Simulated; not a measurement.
# Te2Mo (2H monolayer): band edges against the vacuum level, part 2 of 2

How far do hybrids and GW move each band edge of Te2Mo (2H monolayer) on an absolute scale?

Density functionals and G0W0, plane waves, PAW, Coulomb interaction cut off across the vacuum. Known limits of the many-body steps: not at the basis limit; coarse mesh for a sheet; no spin-orbit coupling.

So far. Step 5 (PBE0, 6×6×1 mesh): The gap stands +1.07 eV against PBE. Step 6 (G0W0@PBE, 166 bands, 9×9×1 mesh): The gap on the mesh goes from 1.08 eV to 1.58 eV, a correction of +0.50 eV. Between the two edge states, bare exchange in place of the xc potential would open the gap by 4.30 eV, and correlation takes back 3.80 eV.

### Step 7. G0W0@PBE, 428 bands, 9×9×1 mesh

Level of this step: G0W0 on PBE, plane waves, PAW.

Bands and screening cutoff are moved together, since each hides the error of the other.

Contents of input.yaml:

```yaml
crystal:
  lattice:
    - [3.5551949043, 0.0, 0.0]
    - [-1.7775974521, 3.0788891025, 0.0]
    - [0.0, 0.0, 30.4]
  atoms:
    - { symbol: Mo, position: [0.3333333333, 0.6666666667, 0.5] }
    - { symbol: Te, position: [0.6666666667, 0.3333333333, 0.5594649961] }
    - { symbol: Te, position: [0.6666666667, 0.3333333333, 0.4405350039] }
  periodic: [true, true, false]
kpoints:
  mp_grid: { grid: [9, 9, 1] }
hamiltonian:
  xc: pbe
  pseudopotentials: { kind: paw, paw: { folder: "./paw" } }
scf:
  occupations: { method: fixed }
gw:
  n_empty_bands: 405
  ecut_chi: 66.0
  qp_bands: [v2, c2]
  qp_kpoints: band_edges
  screening: { model: contour_deformation }
```

Command:

```console
$ dft run input.yaml --threads 3 --pin off --max-ram 92160MiB --backend cuda --events-out ev --progress --plain --runs-dir out --devices 1 --max-vram 13GiB
```

Numbers of over 12 decimals in the logs are rounded to 6 here.

Log:

```text
GPUs: using 1 of 1 available (devices: 1).
[...]
GPU FFT provider: cuFFT
GPU libraries: cuBLAS 13.8.2, cuFFT 12.4.0, cuSOLVER 12.3.4
Crystal: 3 atoms, lattice volume = 332.760 Å³
Basis set: ecut = 420 eV, 6407 PW (Γ)
Bands: 28, of which v1, the nominal top of the filled ones, is band 23 counted from 1 (22 counted from 0)
Symmetry: 12 space group operations
[...]
k-points: 12 of 81 (time reversal used)
[...]
1    25     -2.3878   -12.3021    -3.7908   -16.5387  0.6789    -1.9254    -1.9422  root
[...]
11    22     -6.5917   -18.2949     1.9728   -16.1484  0.6801    -6.7673    -6.7653  root
    11    23     -4.8689   -18.2106     0.2211   -18.1092  0.6886    -4.7495    -4.7491  root
    11    24     -3.7915   -15.3758    -3.5637   -19.5789  0.6837    -3.1333    -3.1521  root
    11    25     -2.9885   -12.8840    -3.7223   -17.1974  0.7067    -2.3800    -2.3974  root
[key lines of the parts left out:]
SCF converged after 10 iterations
Free energy (F): -18916.956360 eV
Fermi energy:    -4.868881 eV
```

Run time: 81 s. Hardware: 1 × NVIDIA H100 80GB HBM3 (shared by 6 runs) with 3 threads of AMD EPYC 7R13 (Zen 3), shared host; peak memory 2.2 GiB.

This step gave:

```yaml
bands_summed: 428
plane_waves_in_the_screening_matrix: 419
g0w0_gap_on_the_mesh: 1.597 eV
k_of_the_valence_top: 0.3333, 0.3333, 0
k_of_the_conduction_bottom: 0.3333, 0.3333, 0
starting_gap_on_the_mesh: 1.077 eV
least_direct_g0w0_gap_on_the_computed_points: 1.597 eV
```

Against the run with 9×9×1 mesh, 143 empty bands, screening to 33 eV, the gap moves by +0.018 eV.

### Step 8. G0W0@PBE, 894 bands, 9×9×1 mesh

Edit input.yaml of step 7 so:

```diff
@@ -17,5 +17,6 @@
   occupations: { method: fixed }
+  convergence: { dr2_threshold: 1.0e-10 }
 gw:
-  n_empty_bands: 405
-  ecut_chi: 66.0
+  n_empty_bands: 871
+  ecut_chi: 110.0
   qp_bands: [v2, c2]
```

Log:

```text
GPUs: using 1 of 1 available (devices: 1).
[...]
GPU FFT provider: cuFFT
GPU libraries: cuBLAS 13.8.2, cuFFT 12.4.0, cuSOLVER 12.3.4
Crystal: 3 atoms, lattice volume = 332.760 Å³
Basis set: ecut = 420 eV, 6407 PW (Γ)
Bands: 28, of which v1, the nominal top of the filled ones, is band 23 counted from 1 (22 counted from 0)
Symmetry: 12 space group operations
[...]
k-points: 12 of 81 (time reversal used)
[...]
1    25     -2.3878   -12.3021    -3.9923   -16.5387  0.6756    -2.1378    -2.1437  root
[...]
11    22     -6.5916   -18.2949     1.7711   -16.1484  0.6784    -6.9763    -6.9670  root
    11    23     -4.8688   -18.2106     0.0283   -18.1093  0.6845    -4.9421    -4.9419  root
    11    24     -3.7915   -15.3758    -3.7510   -19.5789  0.6783    -3.3310    -3.3393  root
    11    25     -2.9885   -12.8840    -3.8879   -17.1974  0.7043    -2.5549    -2.5629  root
[key lines of the parts left out:]
SCF converged after 11 iterations
Free energy (F): -18916.956360 eV
Fermi energy:    -4.868843 eV
```

Elapsed: 2.5 min, on 1 × NVIDIA H100 80GB HBM3 (shared by 6 runs) with 3 threads; peak memory 4.2 GiB; 3.6 min of CPU time.

This step gave:

```yaml
bands_summed: 894
plane_waves_in_the_screening_matrix: 777
g0w0_gap_on_the_mesh: 1.603 eV
k_of_the_valence_top: 0.3333, 0.3333, 0
k_of_the_conduction_bottom: 0.3333, 0.3333, 0
starting_gap_on_the_mesh: 1.077 eV
least_direct_g0w0_gap_on_the_computed_points: 1.603 eV
```

Against the run with 9×9×1 mesh, 405 empty bands, screening to 66 eV, the gap moves by +0.006 eV.

### Step 9. G0W0@PBE, 1624 bands, 9×9×1 mesh

Edit input.yaml of step 8 so:

```diff
@@ -17,6 +17,5 @@
   occupations: { method: fixed }
-  convergence: { dr2_threshold: 1.0e-10 }
 gw:
-  n_empty_bands: 871
-  ecut_chi: 110.0
+  n_empty_bands: 1601
+  ecut_chi: 165.0
   qp_bands: [v2, c2]
```

Log:

```text
GPUs: using 1 of 1 available (devices: 1).
[...]
GPU FFT provider: cuFFT
GPU libraries: cuBLAS 13.8.2, cuFFT 12.4.0, cuSOLVER 12.3.4
Crystal: 3 atoms, lattice volume = 332.760 Å³
Basis set: ecut = 420 eV, 6407 PW (Γ)
Bands: 28, of which v1, the nominal top of the filled ones, is band 23 counted from 1 (22 counted from 0)
Symmetry: 12 space group operations
[...]
k-points: 12 of 81 (time reversal used)
[...]
1    25     -2.3878   -12.3021    -4.1068   -16.5387  0.6740    -2.2565    -2.2581  root
[...]
11    22     -6.5917   -18.2949     1.6596   -16.1484  0.6785    -7.0948    -7.0785  root
    11    23     -4.8689   -18.2106    -0.0794   -18.1092  0.6822    -5.0506    -5.0496  root
    11    24     -3.7915   -15.3758    -3.8602   -19.5789  0.6747    -3.4441    -3.4487  root
    11    25     -2.9885   -12.8840    -3.9851   -17.1974  0.7034    -2.6557    -2.6602  root
[key lines of the parts left out:]
SCF converged after 10 iterations
Free energy (F): -18916.956360 eV
Fermi energy:    -4.868881 eV
```

It took 6 min on 1 × NVIDIA H100 80GB HBM3 (shared by 6 runs) with 3 threads; peak memory 9.7 GiB.

This step gave:

```yaml
bands_summed: 1624
plane_waves_in_the_screening_matrix: 1623
g0w0_gap_on_the_mesh: 1.601 eV
k_of_the_valence_top: 0.3333, 0.3333, 0
k_of_the_conduction_bottom: 0.3333, 0.3333, 0
starting_gap_on_the_mesh: 1.077 eV
least_direct_g0w0_gap_on_the_computed_points: 1.601 eV
```

Against the run with 9×9×1 mesh, 871 empty bands, screening to 110 eV, the gap moves by −0.002 eV.

### Step 10. Edges on one scale

Energies in eV below the vacuum level of the top face. Times are wall times on 1 × NVIDIA H100 80GB HBM3 (shared by 6 runs) with 3 threads of AMD EPYC 7R13 (Zen 3), shared host. The host was busy with other work, so they are no guide to cost.

```csv
level,mesh,ionisation potential,electron affinity,difference,time
PBE,6×6×1,4.87,3.79,1.08,21 s
r2SCAN,9×9×1,5.01,3.86,1.15,23 s
HSE06,6×6×1,5.20,3.70,1.49,33 s
PBE0,6×6×1,5.53,3.38,2.15,60 s
"G0W0@PBE, 166 bands",9×9×1,4.38,2.80,1.58,39 s
"G0W0@PBE, 428 bands",9×9×1,4.75,3.15,1.60,81 s
"G0W0@PBE, 894 bands",9×9×1,4.94,3.34,1.60,2.5 min
"G0W0@PBE, 1624 bands",9×9×1,5.05,3.45,1.60,6 min
```

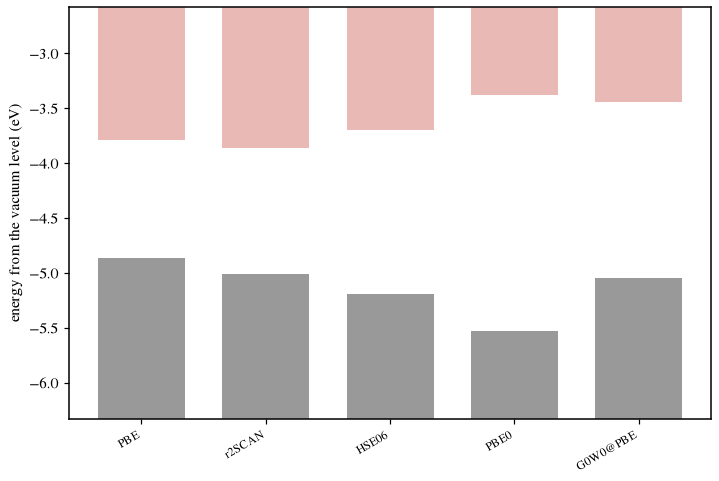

Valence (lower) and conduction (upper) bands against the vacuum level.

### Step 11. Results

* PBE: IP 4.87 eV, EA 3.79 eV
* r2SCAN: IP 5.01 eV, EA 3.86 eV
* HSE06: IP 5.20 eV, EA 3.70 eV
* PBE0: IP 5.53 eV, EA 3.38 eV
* G0W0@PBE, 1624 bands (short of the band limit): IP 5.05 eV, EA 3.45 eV
* estimated G0W0 limit: IP 5.18 eV, EA 3.58 eV
* known limits: not at the basis limit; coarse mesh for a sheet; no spin-orbit coupling

**Reading.** From 166 to 1624 bands the ionisation potential grows by +0.67 eV while the gap changes by +0.02 eV. A line in one over the bands estimates limits of 5.18 eV and 3.58 eV; the pair below gives 5.12 eV for the first, so the estimate is still climbing and is likely low. Against PBE, G0W0 at that limit moves the valence edge by −0.31 eV and the conduction edge by +0.21 eV. Absolute G0W0 levels, the valence edge above all, usually converge more slowly with bands than the gap, and all values hold for this one mesh. The mesh in the plane is coarse for a sheet; gap and any exciton binding can still move on denser ones. The many-body steps are scalar-relativistic: spin-orbit coupling is not in them.

[Paths, hosts, dates, memory and timing lines, banners, echoed tables and standing remarks are left out of the program output.]

[Logs are printed without paths, hosts, clocks, repeated set-up lines and the standing remarks that a program may print on its own settings, such as how far it seeks lower states.]

[Runs of the session that timed out or met a known fault of the program may be left out.]

[Cells called generated may have been cut or substituted from an entry of the Crystallography Open Database or the Materials Project.]

[Hosts, paths, dates, database ids (printed as entryN), source tags and the programs' standing remarks are cut or masked in the printed files.]
